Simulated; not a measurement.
# Two runs on C$_{4}$H$_{6}$F$_{2}$

System: C$_{4}$H$_{6}$F$_{2}$, SMILES FC1CCC1F.
Method of run 1: RKS SPW92/def2-TZVPP.

The geometry comes from this level: PBE0-D4/def2-TZVP. Text and figures count atoms from 1; the logs count them from 0 in places.

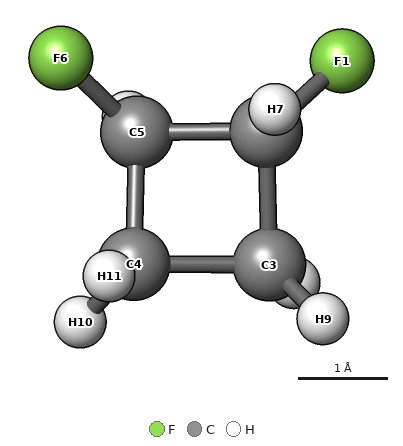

**Figure 1.** The structure as given in the input (ball-and-stick view, seen at a tilt; atoms are numbered from 1 in the order of the input).

The input, run 1:
```yaml
crystal:
  periodic: [false, false, false]
  atoms:
    - {symbol: F, position_ang: [-1.565696, 1.327919, 0.920961]}
    - {symbol: C, position_ang: [-0.357199, 0.779259, 0.582893]}
    - {symbol: C, position_ang: [-0.030528, 0.621740, -0.903833]}
    - {symbol: C, position_ang: [0.670039, -0.703792, -0.532324]}
    - {symbol: C, position_ang: [-0.197403, -0.722431, 0.728265]}
    - {symbol: F, position_ang: [0.360996, -1.195450, 1.885951]}
    - {symbol: H, position_ang: [0.430568, 1.308684, 1.127402]}
    - {symbol: H, position_ang: [-0.943061, 0.449456, -1.476563]}
    - {symbol: H, position_ang: [0.556956, 1.404367, -1.379547]}
    - {symbol: H, position_ang: [0.587062, -1.545093, -1.217358]}
    - {symbol: H, position_ang: [1.717408, -0.547200, -0.269812]}
    - {symbol: H, position_ang: [-1.152143, -1.232460, 0.567963]}
basis:
  gaussian: {orbitals: def2-TZVPP}
hamiltonian: {xc: lda}
output: {orbitals: {seedname: orbitals}}
```

Hardware: 4 CPU threads, shared host.

Output (run 1):
```
Functional definition: SPW92
  exchange = slater_x
  correlation = pw_c
1386 factors; their error is unknown
mean field evaluation 1: about -9596.0171 eV, gradient 7.5e1 eV
mean field evaluation 2: about -9571.9454 eV, gradient 1.2e2 eV
mean field evaluation 4: about -9608.7255 eV, gradient 1.3e1 eV
mean field evaluation 8: about -9608.9454 eV, gradient 2.3e-1 eV
mean field evaluation 16: about -9608.8974 eV, gradient 6.9e-4 eV
mean field -9608.89741888 eV, -353.1204669991 hartree, gradient 2.0e-5 eV, S^2 0.000000; 0 other end points of the search recorded, 0 dependent functions left out
reference -9608.89745199 eV, -353.1204682159 hartree; 24, 24 occupied and 246, 246 virtual orbitals, 1386 factors
Total energy: -9608.89745199 eV, -353.1204682159 hartree
```

For run 2 the input was changed thus:
```diff
-hamiltonian: {xc: lda}
+hamiltonian: {xc: hse06, dispersion: d4}
```

What does this change do to the results?

The total energies belong to different models, so their difference says nothing on which is more stable or more accurate. The HOMO goes from −7.38 to −8.43 eV. The LUMO goes from 0.05 to 0.77 eV.

Output (run 2):
```
Functional definition: HSE06
  parameter a = 0.25
  parameter omega = 0.11/bohr
  exchange = pbe_x - a*pbe_x_sr(omega) + a*exact_x_sr(omega)
  correlation = pbe_c
1386 factors; their error is unknown
111 factors; integrals over basis functions are off by at most 2.2e-7 eV
mean field evaluation 1: about -9664.6364 eV, gradient 5.8e1 eV
mean field evaluation 2: about -9660.1884 eV, gradient 7.1e1 eV
mean field evaluation 4: about -9672.1549 eV, gradient 5.0e0 eV
mean field evaluation 8: about -9672.1927 eV, gradient 5.3e-2 eV
mean field evaluation 16: about -9672.1836 eV, gradient 8.6e-5 eV
mean field -9672.18364767 eV, -355.4461930103 hartree, gradient 8.6e-5 eV, S^2 0.000000; 0 other end points of the search recorded, 0 dependent functions left out
reference -9672.18368266 eV, -355.4461942961 hartree; 24, 24 occupied and 246, 246 virtual orbitals, 1386 factors
Total energy: -9672.34780085 eV, -355.4522255283 hartree
```

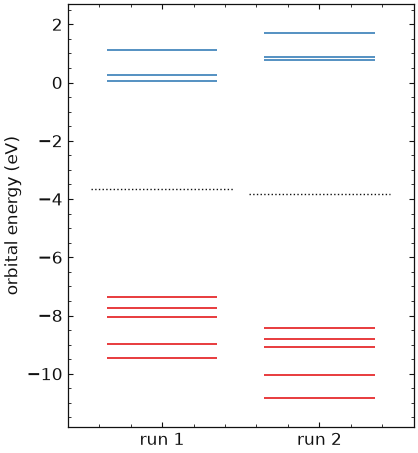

**Figure 2.** The five highest filled and three lowest empty orbital energies of the two runs; the dotted lines part filled from empty levels. The HOMO–LUMO gap is 7.43 eV in run 1 and 9.20 eV in run 2.

The two runs side by side:

| quantity | run 1 | run 2 |
| --- | --- | --- |
| outcome | converged | converged |
| total energy (hartree) | −353.120468 | −355.452226 |
| HOMO (eV) | −7.38 | −8.43 |
| LUMO (eV) | 0.05 | 0.77 |
| basis functions | 270 | 270 |
| wall time (shared host) | 1.3 s | 2.9 s |
